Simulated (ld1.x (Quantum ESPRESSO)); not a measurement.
**Nd: pseudopotential generation**

Neodymium (Nd, Z = 60), core [Kr], reference valence 4d10 4f4 5s2 5p6 5d0 6s2 6p0, valence charge 24. Level asked for: PAW potential, PBE, scalar-relativistic, made with ld1.x (Quantum ESPRESSO) 7.5.

### Input
```
 &input
   title='Nd', zed=60., rel=1, dft='PBE', iswitch=3,
   config='[Xe] 4f4 5d0 6s2 6p0',
   nld=4, rlderiv=3.50, eminld=-11.0, emaxld=5.0, deld=0.04
 /
 &inputp
   pseudotype=3, lpaw=.true., tm=.true., lloc=-2, rcloc=1.15,
   nlcc=.true., new_core_ps=.true., rcore=0.80,
   which_augfun='PSQ', rmatch_augfun_nc=.true.,
   file_pseudopw='Nd.UPF', file_wfcaegen='ae.wfc', file_wfcncgen='nc.wfc', file_beta='beta', file_chi='chi', file_wfcusgen='us.wfc'
 /
8
5S  1  0   2.00   0.00  0.70  0.80  0.0
6S  2  0   2.00   0.00  0.70  0.80  0.0
5P  2  1   6.00   0.00  3.00  3.20  0.0
6P  3  1   0.00   0.00  3.00  3.20  0.0
4D  3  2  10.00   0.00  0.95  1.00  0.0
5D  4  2   0.00   0.00  0.95  1.00  0.0
4F  4  3   4.00   0.00  0.95  1.05  0.0
4F  4  3   0.00   0.60  0.95  1.05  0.0
 &test
   configts(1)='4d10 4f4 5s2 5p6 5d0 6s2 6p0'
 /
```

Command:
```bash
ld1.x < Nd.in > Nd.out
```

### Output
```
     Program LD1 v.7.5
     --------------------------- All-electron run ----------------------------

     Nd
     scalar relativistic calculation

     atomic number is 60.00
     dft =PBE   lsd =0 sic =0 latt =0  beta=0.20 tr2=1.0E-14
     Exchange-correlation= PBE
                           (   1   4   3   4   0   0   0)
     mesh =1257 r(mesh) = 100.04854 a.u. xmin = -7.00 dx = 0.01250
     1 Ry =  13.60569312 eV, c = 137.03599908

     n l     nl                  e(Ry)          e(Ha)          e(eV)
     1 0     1S 1( 2.00)     -3190.1189     -1595.0594    -43403.7785
     2 0     2S 1( 2.00)      -515.9784      -257.9892     -7020.2431
     2 1     2P 1( 6.00)      -461.2298      -230.6149     -6275.3515
     3 0     3S 1( 2.00)      -111.9436       -55.9718     -1523.0700
     3 1     3P 1( 6.00)       -94.6801       -47.3401     -1288.1884
     4 0     4S 1( 2.00)       -22.2614       -11.1307      -302.8824
     4 1     4P 1( 6.00)       -16.6084        -8.3042      -225.9694
     3 2     3D 1(10.00)       -70.7413       -35.3706      -962.4844
     5 0     5S 1( 2.00)        -2.9740        -1.4870       -40.4628
     5 1     5P 1( 6.00)        -1.6235        -0.8117       -22.0885
     4 2     4D 1(10.00)        -8.5754        -4.2877      -116.6739
     4 3     4F 1( 4.00)        -0.1287        -0.0644        -1.7511
     5 2     5D 1( 0.00)        -0.1409        -0.0705        -1.9173
     6 0     6S 1( 2.00)        -0.2574        -0.1287        -3.5017
     6 1     6P 1( 0.00)        -0.0905        -0.0453        -1.2318

     final scf error:  2.0E-15 reached in  33 iterations

     Etot =  -19247.976099 Ry,   -9623.988049 Ha, -261882.056035 eV

     Ekin =   20487.125564 Ry,   10243.562782 Ha,  278741.543393 eV
     Encl =  -46749.361189 Ry,  -23374.680594 Ha, -636057.462031 eV
     Eh   =    7458.516287 Ry,    3729.258143 Ha,  101478.283748 eV
     Exc  =    -444.256760 Ry,    -222.128380 Ha,   -6044.421145 eV

     normalization and overlap integrals

     s(1S/1S) =  1.000000  <r> =   0.0236  <r2> =    0.0008  r(max) =   0.0151
     s(2S/2S) =  1.000000  <r> =   0.1010  <r2> =    0.0120  r(max) =   0.0857
     s(2P/2P) =  1.000000  <r> =   0.0888  <r2> =    0.0096  r(max) =   0.0693
     s(3S/3S) =  1.000000  <r> =   0.2663  <r2> =    0.0810  r(max) =   0.2449
     s(3P/3P) =  1.000000  <r> =   0.2645  <r2> =    0.0811  r(max) =   0.2389
     s(4S/4S) =  1.000000  <r> =   0.6073  <r2> =    0.4161  r(max) =   0.5659
     s(4P/4P) =  1.000000  <r> =   0.6431  <r2> =    0.4703  r(max) =   0.5875
     s(3D/3D) =  1.000000  <r> =   0.2417  <r2> =    0.0688  r(max) =   0.1956
     s(5S/5S) =  1.000000  <r> =   1.4729  <r2> =    2.4409  r(max) =   1.3240
     s(5P/5P) =  1.000000  <r> =   1.7289  <r2> =    3.3995  r(max) =   1.5003
     s(4D/4D) =  1.000000  <r> =   0.7070  <r2> =    0.5802  r(max) =   0.6176
     s(4F/4F) =  1.000001  <r> =   1.1296  <r2> =    1.8440  r(max) =   0.6657
     s(5D/5D) =  1.000000  <r> =   3.3226  <r2> =   13.7749  r(max) =   2.2382
     s(6S/6S) =  1.000000  <r> =   4.4360  <r2> =   22.3352  r(max) =   3.7835
     s(6P/6P) =  1.000000  <r> =   6.1391  <r2> =   43.2793  r(max) =   5.0438

     ------------------------ End of All-electron run ------------------------

     --------------------- Generating PAW atomic setup --------------------

      Generating local potential from pseudized AE potential:
      Matching radius rcloc =   1.1500
      Enforcing V''(0)=0 (lloc=-2)

      Local pseudo, rcloc= 1.140 Estimated cut-off energy=    24.58 Ry

      Computing core charge for nlcc:

       r > 0.80 : true rho core
      Core charge pseudized with two Bessel functions
      Integrated core pseudo-charge :  13.48
      Wfc-us  5S rcutus= 0.803  Estimated cut-off energy=   149.19 Ry
      Wfc-us  6S rcutus= 0.803  Estimated cut-off energy=   154.35 Ry
      Wfc-us  5P rcutus= 3.176  Estimated cut-off energy=     8.68 Ry
      Wfc-us  6P rcutus= 3.176  Estimated cut-off energy=    16.28 Ry
      Wfc-us  4D rcutus= 1.006  Estimated cut-off energy=   118.42 Ry
      Wfc-us  5D rcutus= 1.006  Estimated cut-off energy=   198.53 Ry
      Wfc-us  4F rcutus= 1.057  Estimated cut-off energy=   139.25 Ry
      Wfc-us  4F rcutus= 1.057  Estimated cut-off energy=   142.66 Ry

     Required augmentation: PSQ   radius:    3.200000

     Q pseudized with Bessel functions
     Expected ecutrho=     756.8192 due to l1=  0   l2=  3

     Estimated PAW energy = -908.118712 Ryd

     The PAW screened D coefficients
     0.51303     0.14124     0.00000     0.00000     0.00000     0.00000
     0.00000     0.00000
     0.14124     0.03908     0.00000     0.00000     0.00000     0.00000
     0.00000     0.00000
     0.00000     0.00000     0.01055     1.40578     0.00000     0.00000
     0.00000     0.00000
     0.00000     0.00000     1.40578     1.46303     0.00000     0.00000
     0.00000     0.00000
     0.00000     0.00000     0.00000     0.00000   -10.47736    -2.20836
     0.00000     0.00000
     0.00000     0.00000     0.00000     0.00000    -2.20836    -0.85884
     0.00000     0.00000
     0.00000     0.00000     0.00000     0.00000     0.00000     0.00000
    -4.11002    -2.67543
     0.00000     0.00000     0.00000     0.00000     0.00000     0.00000
    -2.67543    -1.73738

     The PAW descreened D coefficients (US)
    -2.28941    -0.67922     0.00000     0.00000     0.00000     0.00000
     0.00000     0.00000
    -0.67922    -0.18019     0.00000     0.00000     0.00000     0.00000
     0.00000     0.00000
     0.00000     0.00000     5.63601     0.77923     0.00000     0.00000
     0.00000     0.00000
     0.00000     0.00000     0.77923    -2.85563     0.00000     0.00000
     0.00000     0.00000
     0.00000     0.00000     0.00000     0.00000    -4.93012    -2.47432
     0.00000     0.00000
     0.00000     0.00000     0.00000     0.00000    -2.47432    -1.21965
     0.00000     0.00000
     0.00000     0.00000     0.00000     0.00000     0.00000     0.00000
     1.77084     1.33668
     0.00000     0.00000     0.00000     0.00000     0.00000     0.00000
     1.33668     2.68099

     ------------------- End of pseudopotential generation -------------------

     --------------------------- All-electron run ----------------------------

     Nd
     scalar relativistic calculation

     atomic number is 60.00
     dft = SLA  PW   PBX  PBC   lsd =0 sic =0 latt =0  beta=0.20 tr2=1.0E-14
     Exchange-correlation=  SLA  PW   PBX  PBC
                           (   1   4   3   4   0   0   0)
     mesh =1257 r(mesh) = 100.04854 a.u. xmin = -7.00 dx = 0.01250
     1 Ry =  13.60569312 eV, c = 137.03599908

     n l     nl                  e(Ry)          e(Ha)          e(eV)
     1 0     1S 1( 2.00)     -3190.1189     -1595.0594    -43403.7785
     2 0     2S 1( 2.00)      -515.9784      -257.9892     -7020.2431
     2 1     2P 1( 6.00)      -461.2298      -230.6149     -6275.3515
     3 0     3S 1( 2.00)      -111.9436       -55.9718     -1523.0700
     3 1     3P 1( 6.00)       -94.6801       -47.3401     -1288.1884
     4 0     4S 1( 2.00)       -22.2614       -11.1307      -302.8824
     4 1     4P 1( 6.00)       -16.6084        -8.3042      -225.9694
     3 2     3D 1(10.00)       -70.7413       -35.3706      -962.4844
     5 0     5S 1( 2.00)        -2.9740        -1.4870       -40.4628
     5 1     5P 1( 6.00)        -1.6235        -0.8117       -22.0885
     4 2     4D 1(10.00)        -8.5754        -4.2877      -116.6739
     4 3     4F 1( 4.00)        -0.1287        -0.0644        -1.7511
     5 2     5D 1( 0.00)        -0.1409        -0.0705        -1.9173
     6 0     6S 1( 2.00)        -0.2574        -0.1287        -3.5017
     6 1     6P 1( 0.00)        -0.0905        -0.0453        -1.2318

     final scf error:  2.0E-15 reached in  33 iterations

     Etot =  -19247.976099 Ry,   -9623.988049 Ha, -261882.056035 eV

     Ekin =   20487.125564 Ry,   10243.562782 Ha,  278741.543393 eV
     Encl =  -46749.361189 Ry,  -23374.680594 Ha, -636057.462031 eV
     Eh   =    7458.516287 Ry,    3729.258143 Ha,  101478.283748 eV
     Exc  =    -444.256760 Ry,    -222.128380 Ha,   -6044.421145 eV

     normalization and overlap integrals

     s(1S/1S) =  1.000000  <r> =   0.0236  <r2> =    0.0008  r(max) =   0.0151
     s(2S/2S) =  1.000000  <r> =   0.1010  <r2> =    0.0120  r(max) =   0.0857
     s(2P/2P) =  1.000000  <r> =   0.0888  <r2> =    0.0096  r(max) =   0.0693
     s(3S/3S) =  1.000000  <r> =   0.2663  <r2> =    0.0810  r(max) =   0.2449
     s(3P/3P) =  1.000000  <r> =   0.2645  <r2> =    0.0811  r(max) =   0.2389
     s(4S/4S) =  1.000000  <r> =   0.6073  <r2> =    0.4161  r(max) =   0.5659
     s(4P/4P) =  1.000000  <r> =   0.6431  <r2> =    0.4703  r(max) =   0.5875
     s(3D/3D) =  1.000000  <r> =   0.2417  <r2> =    0.0688  r(max) =   0.1956
     s(5S/5S) =  1.000000  <r> =   1.4729  <r2> =    2.4409  r(max) =   1.3240
     s(5P/5P) =  1.000000  <r> =   1.7289  <r2> =    3.3995  r(max) =   1.5003
     s(4D/4D) =  1.000000  <r> =   0.7070  <r2> =    0.5802  r(max) =   0.6176
     s(4F/4F) =  1.000001  <r> =   1.1296  <r2> =    1.8440  r(max) =   0.6657
     s(5D/5D) =  1.000000  <r> =   3.3226  <r2> =   13.7749  r(max) =   2.2382
     s(6S/6S) =  1.000000  <r> =   4.4360  <r2> =   22.3352  r(max) =   3.7835
     s(6P/6P) =  1.000000  <r> =   6.1391  <r2> =   43.2793  r(max) =   5.0438

     ------------------------ End of All-electron run ------------------------

     Computing logarithmic derivative in   3.48834

       Warning: n=1, l=0 expected 0 nodes, found 1
       Setting wfc to zero for this iteration
       (This warning will only be printed once per wavefunction)

       Zero norm: self consistency problem; state:  3 (l=  0, j=0.0)

       Warning: n=2, l=0 expected 1 nodes, found 2
       Setting wfc to zero for this iteration
       (This warning will only be printed once per wavefunction)

       Zero norm: self consistency problem; state:  6 (l=  0, j=0.0)

       Warning: n=3, l=2 expected 0 nodes, found 1
       Setting wfc to zero for this iteration
       (This warning will only be printed once per wavefunction)

       Zero norm: self consistency problem; state:  3 (l=  0, j=0.0)

       Warning: n=2, l=1 expected 0 nodes, found 2
       Setting wfc to zero for this iteration
       (This warning will only be printed once per wavefunction)

       Zero norm: self consistency problem; state:  4 (l=  1, j=0.0)
       Zero norm: self consistency problem; state:  6 (l=  0, j=0.0)

       Warning: n=4, l=3 expected 0 nodes, found 1
       Setting wfc to zero for this iteration
       (This warning will only be printed once per wavefunction)

       Zero norm: self consistency problem; state:  2 (l=  3, j=0.0)
       Zero norm: self consistency problem; state:  3 (l=  0, j=0.0)
       Zero norm: self consistency problem; state:  4 (l=  1, j=0.0)
       Zero norm: self consistency problem; state:  6 (l=  0, j=0.0)
       Zero norm: self consistency problem; state:  3 (l=  0, j=0.0)
       Zero norm: self consistency problem; state:  6 (l=  0, j=0.0)
       Zero norm: self consistency problem; state:  3 (l=  0, j=0.0)
       Zero norm: self consistency problem; state:  6 (l=  0, j=0.0)

 %%%%%%%%%%%%%%%%%%%%%%%%%%%%%%%%%%%%%%%%%%%%%%%%%%%%%%%%%%%%%%%%%%%%%%%%%%%%%%
     Error in routine new_paw_hamiltonian (1):
     negative rho
 %%%%%%%%%%%%%%%%%%%%%%%%%%%%%%%%%%%%%%%%%%%%%%%%%%%%%%%%%%%%%%%%%%%%%%%%%%%%%%

     stopping ...
```

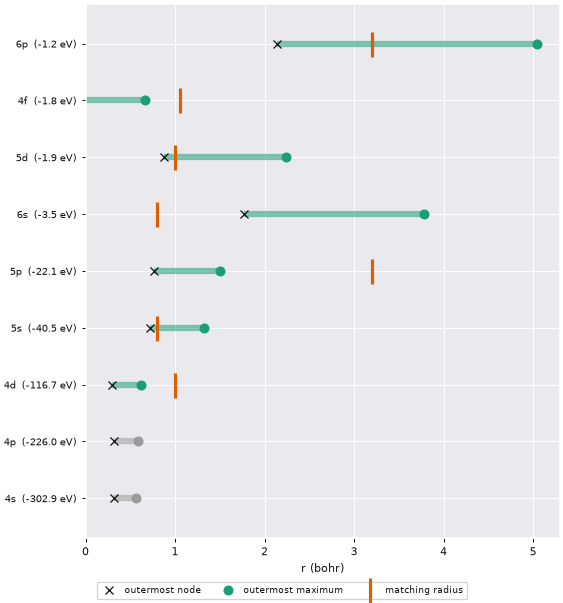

*Outer shells of the all-electron reference atom: each bar runs from the outermost node (or the nucleus) to the outermost maximum of u(r); the tick is the radius chosen for the pseudo-wave. Shells without a tick have no pseudo-wave of their own. Levels, nodes and maxima are from ld1.x, scalar-relativistic.*

- Radii against the shells: 4d: 1.00 bohr, outside the maximum; 5s: 0.80 bohr, between node and maximum; 5p: 3.20 bohr, outside the maximum; 6s: 0.80 bohr, inside the outermost node; 5d: 1.00 bohr, between node and maximum; 4f: 1.05 bohr, outside the maximum; 6p: 3.20 bohr, between node and maximum.

### What the run reported

- outcome: ended with an error
- hardware: 1 CPU thread, shared host
- wall time: 0.82 s

### What went wrong

The generator stopped with the message “new_paw_hamiltonian: negative rho”. In words: the spherical valence density built from the smooth waves and the augmentation charge turned negative at some radius.
